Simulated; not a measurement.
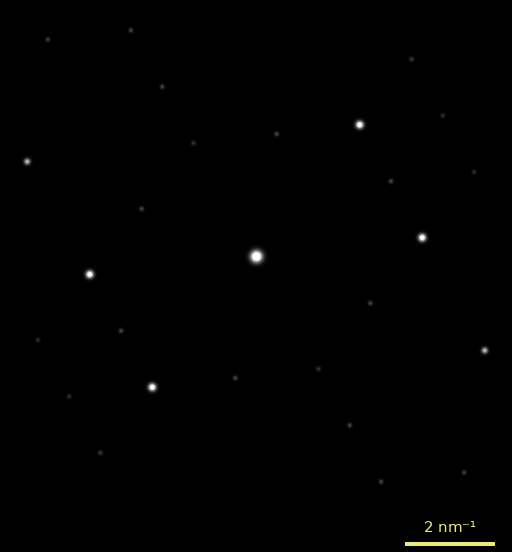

Simulated selected-area electron diffraction pattern (200 kV, kinematic approximation, thin crystal, B = 0.5 Å² for all atoms).

It belongs to Sc2Ge3Pd, space group Fmmm (No. 69), a = 7.898 Å, b = 8.290 Å, c = 13.679 Å. Structure: coordinates from a relaxation (final pressure about 5.5 GPa) with DFT, PAW plane waves, r2scan+U; the starting structure was generated, so it need not be a known form of this composition.

Determine the zone axis from the geometry of the pattern.

Answer. The spots form a centred rectangular net whose two shortest vectors correspond to d = 6.84 Å and 5.28 Å, 67.3° apart. They index as 0 0 2 (itself too weak to see) and 1 -1 1 (itself too weak to see), so the zone axis is [110] (or an equivalent direction of <110>).

Which reflections of this zone are missing, and why?

Answer. The lattice centring (F) removes all reflections that break h + k = 2n, h + l = 2n; reflections such as 0 0 2, 1 -1 -1, 1 -1 1 are allowed by the space group alone, but for these atoms absent or too weak to see.

List the strongest reflections.

Answer. Strongest reflections with d > 1.85 Å, one of each family (|F|² from tabulated Gaussian fits of the electron scattering factors, times a small damping for the curvature of the Ewald sphere):

| hkl | d (Å) | I (strongest = 100) |
| --- | --- | --- |
| 2 -2 2 | 2.638 | 100 |
| 0 0 6 | 2.280 | 1 |
| 2 -2 0 | 2.859 | 1 |
| 1 -1 3 | 3.565 | 1 |
| 0 0 4 | 3.420 | 0 |
| 3 -3 1 | 1.888 | 0 |

Run time: the run behind this (12 atoms in its input) took 87 s of wall time on 2 threads of AMD EPYC 9R14 (Zen 4). The command was `dft run input.yaml --threads 2 --pin off --max-ram 3584MiB --backend cpu --events-out ev --progress --plain --runs-dir out`. The host was shared with other jobs. The program was a development build.
